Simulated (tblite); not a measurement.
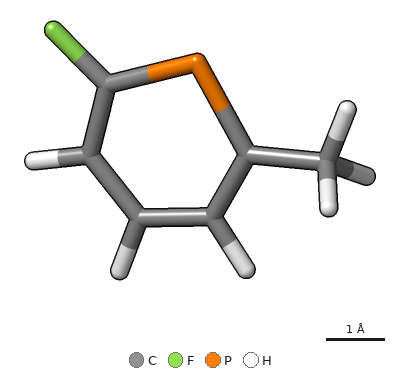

This is the input geometry for a relaxation of C₆H₆FP. Style: stick. Shown at a tilt.

Theory: GFN2-xTB geometry optimisation, gas phase in tblite 0.8.0.

```xyz
14

C    -2.3588   -0.3519   -0.1363
C    -0.8734   -0.2686   -0.0987
C    -0.2359    0.9375    0.2449
C     1.1407    1.1652    0.3146
C     2.0963    0.1600    0.0854
C     1.7976   -1.1504   -0.2749
F     2.8370   -1.9796   -0.4769
P     0.1125   -1.7965   -0.4695
H    -2.7500    0.3536   -0.8764
H    -2.7896   -0.0978    0.8492
H    -2.7276   -1.3499   -0.4065
H    -0.8923    1.7955    0.4575
H     1.4878    2.1562    0.6017
H     3.1551    0.4261    0.1637
```

Q: Where does the relaxation end?

A: The largest move after the best rigid fit is that of F7, 0.14 Å. By element the largest moves are F 0.14 Å, C 0.11 Å, H 0.11 Å, P 0.08 Å. Some distances before and after: C2–P8 1.856 → 1.745 Å, C6–P8 1.815 → 1.740 Å, C2–C3 1.407 → 1.384 Å, C4–C5 1.406 → 1.385 Å. Bond angles that change, for instance: C3–C2–P8 120.9° → 124.6°, F7–C6–P8 118.8° → 115.1°, C5–C6–P8 124.2° → 127.9°. The energy falls by 0.322 eV in 25 geometry steps. Cost: 0.12 s on 1 thread of Arm Neoverse V2, with other jobs on the host.

The structure at the end:

```xyz
14

C    -2.3036   -0.3676   -0.1392
C    -0.8058   -0.2709   -0.0871
C    -0.2283    0.9428    0.2438
C     1.1347    1.1696    0.3278
C     2.0713    0.1792    0.0821
C     1.6972   -1.0994   -0.2625
F     2.6930   -1.9951   -0.4820
P     0.0851   -1.7256   -0.4562
H    -2.7057    0.3313   -0.8722
H    -2.7359   -0.1174    0.8292
H    -2.6198   -1.3728   -0.4102
H    -0.8945    1.7712    0.4511
H     1.4848    2.1561    0.5945
H     3.1269    0.3982    0.1587
```

The end point in the same view:

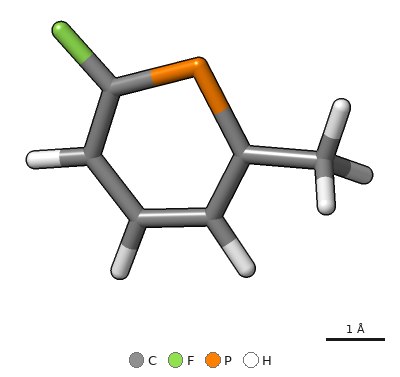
